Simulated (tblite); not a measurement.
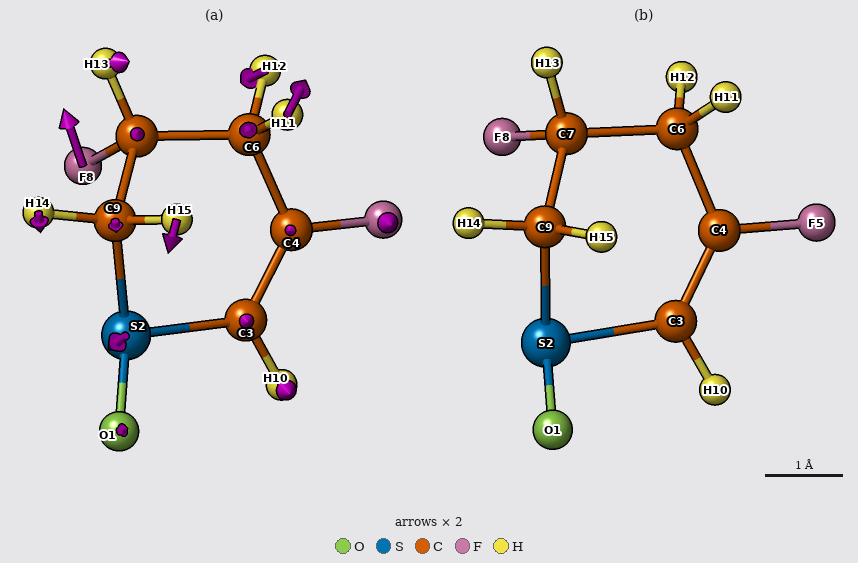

The structure of C$_{5}$H$_{6}$F$_{2}$OS before (left) and after (right) a relaxation, at one scale. The purple arrows give the displacements, magnified 2 times.

Style: ball-and-stick. Shown from a free direction.

Method: GFN2-xTB geometry optimisation, gas phase (tblite 0.8.0). 

Describe what moved and what it gained.

Answer. After 75 geometry steps the energy has fallen by 69.5 kJ/mol. F8 moves most after the best rigid fit: 0.42 Å. Largest moves by element: F 0.42 Å, H 0.41 Å, S 0.23 Å, C 0.15 Å, O 0.09 Å. Near-neighbour distances that change, for instance: S2–C9 1.801 → 1.867 Å, C6–C7 1.491 → 1.526 Å, O1–S2 1.491 → 1.458 Å, S2–C3 1.790 → 1.814 Å. Bond angles that change, for instance: C3–S2–C9 103.7° → 93.9°, O1–S2–C3 113.7° → 105.1°, O1–S2–C9 113.7° → 105.7°. Among other motions, torsion angles change about C6–C7 by about 20°.

Time and hardware: the GFN2-xTB geometry optimisation behind this (15 atoms in its input) took 0.37 s on one thread of AMD EPYC 9R45, with a peak memory of 0.18 GiB. The host was shared with other jobs, which can slow a run.
